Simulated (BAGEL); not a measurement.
**CH5OSSi (SMILES CO[SiH]S): UHF/3-21G (density fitting with qzvpp-jkfit)**

Aim: the vertical ionisation energy of CH5OSSi at UHF/3-21G (density fitting with qzvpp-jkfit), from 2 runs. 

Program for the calculation: BAGEL 1.2.2.

5 further runs of the same task are left out: 3 that didn't finish, 2 set aside as unsound or not needed.

## 1. The molecule

CH5OSSi has 9 atoms, charge 0, and is taken as a doublet. As SMILES, `CO[SiH]S`. Geometry: relaxed at PBE0-D4/def2-TZVP. This is one conformer, not always the lowest.

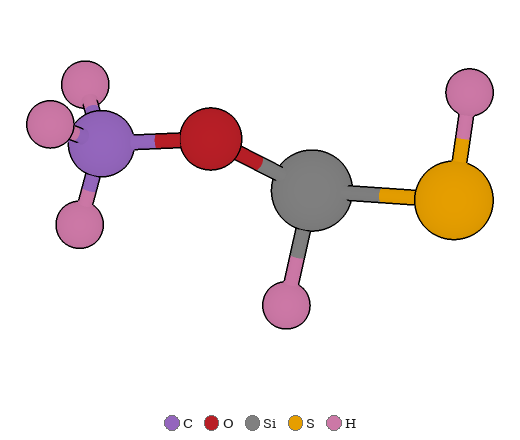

The structure, seen from a chosen angle (carbon purple, oxygen red, silicon grey, sulfur amber, hydrogen pink).

## 2. The energy at UHF/3-21G (density fitting with qzvpp-jkfit)

Contents of job.json:

```json
{ "bagel" : [

{
  "title" : "molecule",
  "basis" : "3-21g",
  "df_basis" : "qzvpp-jkfit",
  "angstrom" : true,
  "geometry" : [
    { "atom" : "C", "xyz" : [   -1.412700,    0.428300,    0.542300 ] },
    { "atom" : "O", "xyz" : [   -0.008800,    0.349600,    0.418000 ] },
    { "atom" : "Si", "xyz" : [    0.752200,   -0.372100,   -0.848600 ] },
    { "atom" : "S", "xyz" : [    2.806400,   -0.689000,   -0.397100 ] },
    { "atom" : "H", "xyz" : [   -1.644400,    0.697800,    1.573700 ] },
    { "atom" : "H", "xyz" : [   -1.825700,    1.194600,   -0.121000 ] },
    { "atom" : "H", "xyz" : [   -1.893200,   -0.530100,    0.315500 ] },
    { "atom" : "H", "xyz" : [    0.182400,   -1.739500,   -1.067800 ] },
    { "atom" : "H", "xyz" : [    3.132200,    0.614200,   -0.432100 ] }
  ]
},
{ "title" : "uhf", "nopen" : 1 },
{ "title" : "print", "file" : "orbitals.molden", "orbitals" : true }

]}
```

On the command line:

```bash
$ BAGEL_NUM_THREADS=1 BAGEL job.json > job.out
```

The log of the run:

```text
* using 1 threads per process

  ===============================================================
  ===============================================================

  *** Geometry ***

  { "atom" : "C", "xyz" : [     -2.669616,      0.809370,      1.024798 ] },
  { "atom" : "O", "xyz" : [     -0.016630,      0.660648,      0.789906 ] },
  { "atom" : "Si", "xyz" : [      1.421452,     -0.703167,     -1.603622 ] },
  { "atom" : "S", "xyz" : [      5.303327,     -1.302021,     -0.750410 ] },
  { "atom" : "H", "xyz" : [     -3.107466,      1.318651,      2.973862 ] },
  { "atom" : "H", "xyz" : [     -3.450073,      2.257467,     -0.228657 ] },
  { "atom" : "H", "xyz" : [     -3.577630,     -1.001744,      0.596209 ] },
  { "atom" : "H", "xyz" : [      0.344686,     -3.287179,     -2.017850 ] },
  { "atom" : "H", "xyz" : [      5.919000,      1.160670,     -0.816551 ] },

  Number of auxiliary basis functions:      498

  Since a DF basis is specified, we compute 2- and 3-index integrals:
    o Being stored without compression. Storage requirement is 0.012 GB

  Number of basis functions:       54
  Number of electrons      :       49

    * METHOD: MOLECULE                             0.18

  *** Open-shell HF ***

  === Nuclear Repulsion ===
   209.8995822674

      * DIIS with orbital gradients will be used.

  === UHF iteration (3-21g) ===
      0       -797.85576582          0.03798811           0.08
      1       -797.93534480          0.02332038           0.08
      2       -797.95408814          0.01533465           0.08
      3       -797.96593202          0.00093913           0.08
      4       -797.96624493          0.00034151           0.08
      5       -797.96629459          0.00013557           0.08
      6       -797.96631461          0.00002944           0.08
      7       -797.96631742          0.00001198           0.08
      8       -797.96631820          0.00000625           0.08
      9       -797.96631841          0.00000265           0.08
     10       -797.96631844          0.00000095           0.08
     11       -797.96631845          0.00000037           0.08
     12       -797.96631845          0.00000017           0.08
     13       -797.96631845          0.00000008           0.08
     14       -797.96631845          0.00000004           0.08
     15       -797.96631845          0.00000002           0.08
     16       -797.96631845          0.00000001           0.08
     17       -797.96631845          0.00000001           0.08
    * SCF iteration converged.

    * S^2 (UHF) is 0.7535

    * Permanent dipole moment:
           (    1.187510,    -0.559552,     0.471072) a.u.

    * METHOD: UHF                                  1.58

    * METHOD: PRINT                                0.01

  ===============================================================
```

Run time: 2 s. Hardware: 1 thread of AMD EPYC 7B13 (Zen 3), shared host; peak memory 0.089 GiB.

## 3. The singlet cation

Contents of calc.json:

```json
{ "bagel" : [

{
  "title" : "molecule",
  "basis" : "3-21g",
  "df_basis" : "qzvpp-jkfit",
  "angstrom" : true,
  "geometry" : [
    { "atom" : "C", "xyz" : [   -1.412700,    0.428300,    0.542300 ] },
    { "atom" : "O", "xyz" : [   -0.008800,    0.349600,    0.418000 ] },
    { "atom" : "Si", "xyz" : [    0.752200,   -0.372100,   -0.848600 ] },
    { "atom" : "S", "xyz" : [    2.806400,   -0.689000,   -0.397100 ] },
    { "atom" : "H", "xyz" : [   -1.644400,    0.697800,    1.573700 ] },
    { "atom" : "H", "xyz" : [   -1.825700,    1.194600,   -0.121000 ] },
    { "atom" : "H", "xyz" : [   -1.893200,   -0.530100,    0.315500 ] },
    { "atom" : "H", "xyz" : [    0.182400,   -1.739500,   -1.067800 ] },
    { "atom" : "H", "xyz" : [    3.132200,    0.614200,   -0.432100 ] }
  ]
},
{ "title" : "hf", "charge" : 1 },
{ "title" : "print", "file" : "orbitals.molden", "orbitals" : true }

]}
```

On the command line:

```bash
$ BAGEL_NUM_THREADS=1 BAGEL calc.json > calc.out
```

The log of the run:

```text
* using 1 threads per process

  ===============================================================
  ===============================================================

  *** Geometry ***

  { "atom" : "C", "xyz" : [     -2.669616,      0.809370,      1.024798 ] },
  { "atom" : "O", "xyz" : [     -0.016630,      0.660648,      0.789906 ] },
  { "atom" : "Si", "xyz" : [      1.421452,     -0.703167,     -1.603622 ] },
  { "atom" : "S", "xyz" : [      5.303327,     -1.302021,     -0.750410 ] },
  { "atom" : "H", "xyz" : [     -3.107466,      1.318651,      2.973862 ] },
  { "atom" : "H", "xyz" : [     -3.450073,      2.257467,     -0.228657 ] },
  { "atom" : "H", "xyz" : [     -3.577630,     -1.001744,      0.596209 ] },
  { "atom" : "H", "xyz" : [      0.344686,     -3.287179,     -2.017850 ] },
  { "atom" : "H", "xyz" : [      5.919000,      1.160670,     -0.816551 ] },

  Number of auxiliary basis functions:      498

  Since a DF basis is specified, we compute 2- and 3-index integrals:
    o Being stored without compression. Storage requirement is 0.012 GB

  Number of basis functions:       54
  Number of electrons      :       49

    * METHOD: MOLECULE                             0.18

  *** RHF ***

  === Nuclear Repulsion ===
   209.8995822674

      * DIIS with orbital gradients will be used.

  === RHF iteration (3-21g) ===
      0       -797.53111104          0.01984458           0.04
      1       -797.62834827          0.01442483           0.04
      2       -797.67119588          0.00183980           0.04
      3       -797.67267088          0.00063177           0.04
      4       -797.67290462          0.00022184           0.04
      5       -797.67295478          0.00007316           0.04
      6       -797.67296089          0.00001932           0.04
      7       -797.67296132          0.00000728           0.04
      8       -797.67296137          0.00000300           0.04
      9       -797.67296138          0.00000148           0.04
     10       -797.67296138          0.00000045           0.04
     11       -797.67296138          0.00000019           0.04
     12       -797.67296138          0.00000008           0.04
     13       -797.67296138          0.00000003           0.04
     14       -797.67296138          0.00000001           0.04
     15       -797.67296138          0.00000001           0.04
    * SCF iteration converged.

    * Permanent dipole moment:
           (    1.058182,    -0.510660,     1.338988) a.u.

    * METHOD: HF                                   0.73

    * METHOD: PRINT                                0.01

  ===============================================================
```

It took 1.2 s on 1 thread of AMD EPYC 7B13 (Zen 3), shared host; peak memory 0.089 GiB.

## 4. Summary of results

Level: UHF/3-21G (density fitting with qzvpp-jkfit).

```
                                          quantity          value
                     doublet CH5OSSi: total energy  -797.96632 Eh
                    doublet CH5OSSi: dipole moment         3.54 D
                             doublet CH5OSSi: ⟨S²⟩          0.753
                      singlet cation: total energy  -797.67296 Eh
                       singlet cation: HOMO energy      -16.49 eV
                       singlet cation: LUMO energy       -7.10 eV
                     singlet cation: HOMO–LUMO gap        9.39 eV
vertical ionisation energy (to the singlet cation)       7.983 eV
```

In words: Removing an electron at fixed nuclei costs 7.98 eV (770 kJ/mol). Only the singlet of the ionised species was computed; a triplet could lie lower.
